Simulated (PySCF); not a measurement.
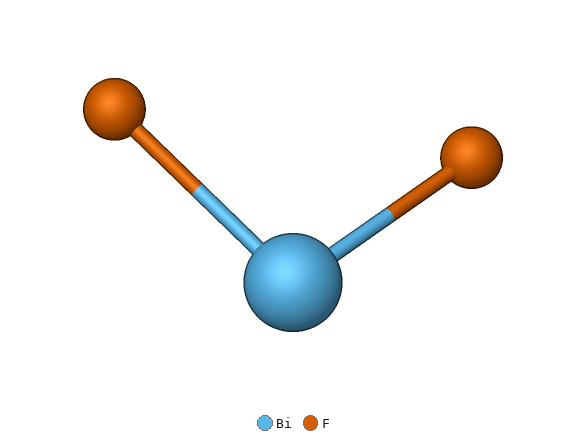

The picture shows a molecular structure as a ball-and-stick model.

Charge 0, doublet.

**Count the atoms of each element.**

BiF2, 3 atoms: 1 bismuth and 2 fluorine.

**How many bonds of each kind are drawn?**

2 Bi–F. Sticks follow a distance rule.

**Which point group does it belong to?**

C2v.

More results for the same structure follow; atom numbers are the same in all pictures, views and colours differ. The geometry was computed by an optimisation with PBE0/def2-TZVP with core potentials.

## Geometry

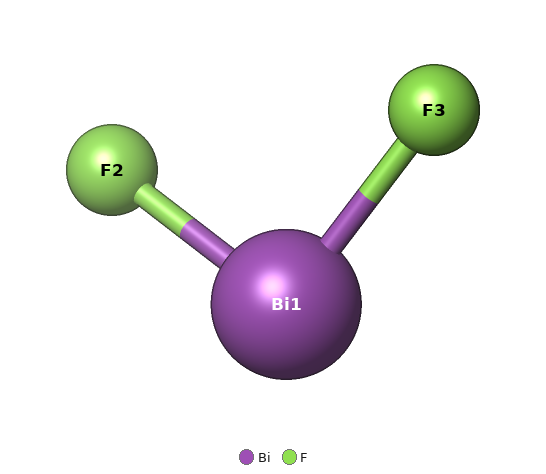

Numbered structure.

List the bonds and their lengths.

| bond | length (Å) |
| --- | --- |
| Bi1–F2 | 2.005 |
| Bi1–F3 | 2.005 |

## Electronic properties

Properties computed with UKS-based PBE0, Bi def2-TZVP with ECP60, F def2-TZVP; scalar-relativistic core potentials; density fitting (PySCF 2.14.0).

**What is the ideal-gas entropy at 298 K (rigid rotor, harmonic)?**

296.4 J/(mol K).

**Give the ⟨S²⟩ of the determinant at this level.**

0.753.

**Estimate the HOMO energy (Kohn–Sham orbital).**

−6.16 eV.

**Estimate the dipole moment.**

4.32 D.

## Spin distribution

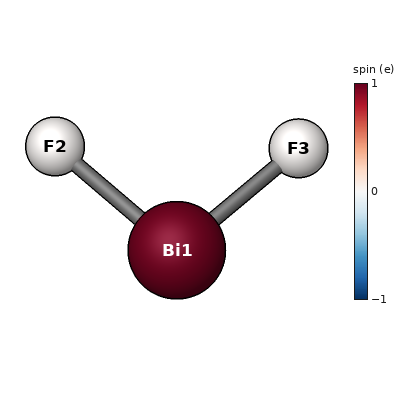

Atoms are coloured by their Mulliken spin populations. Properties computed with UKS-based PBE0, Bi def2-TZVP with ECP60, F def2-TZVP; scalar-relativistic core potentials; density fitting (PySCF 2.14.0).

List the Mulliken spin populations.

| atom | value (e) |
| --- | --- |
| Bi1 | 0.96 |
| F2 | 0.02 |
| F3 | 0.02 |

## Vibrations

Harmonic vibrations computed with UKS-based PBE0, Bi def2-TZVP with ECP60, F def2-TZVP; scalar-relativistic core potentials; density fitting (PySCF 2.14.0) at a stationary point of the same level.

**How many vibrational modes are there, and where do they lie?**

3 modes: 169, 564, 583 cm⁻¹.

Mulliken values depend strongly on the basis set.

Timing: the PySCF run behind this (3 atoms in its input) took 26 s on 4 threads of Intel Xeon Platinum 8488C (Sapphire Rapids). The host was shared, so the time is rough.
